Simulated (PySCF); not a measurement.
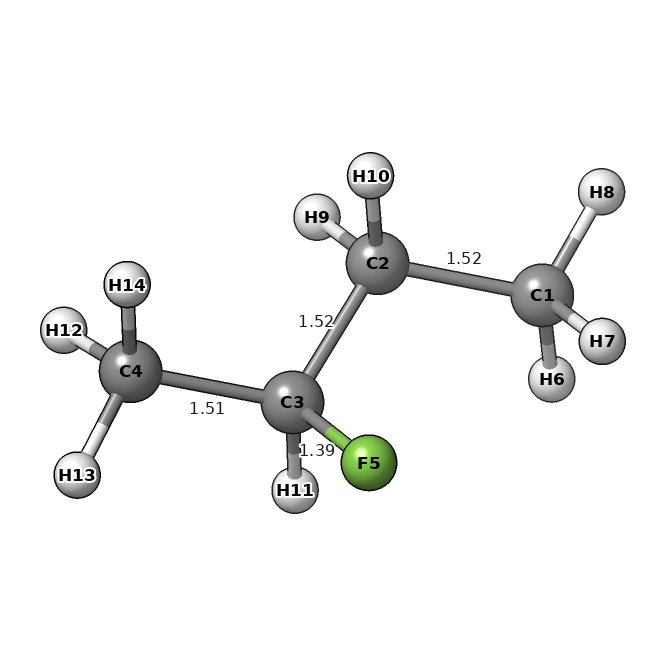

The numbers beside the sticks are distances in Å. Sticks don't show bond order. Computed geometry: PBE0-D3(BJ)/def2-SVP optimisation. No frequency run is at hand to confirm it as a minimum.

> Assign a bond order to each marked bond.

C1–C2 single; C2–C3 single; C3–C4 single; C3–F5 single.

> Write the SMILES.

CC[C@H](C)F

Time and hardware: the PBE0-D3(BJ)/def2-SVP geometry optimisation behind this took 30 s of wall time on one thread of Arm Neoverse V2. Shared host.
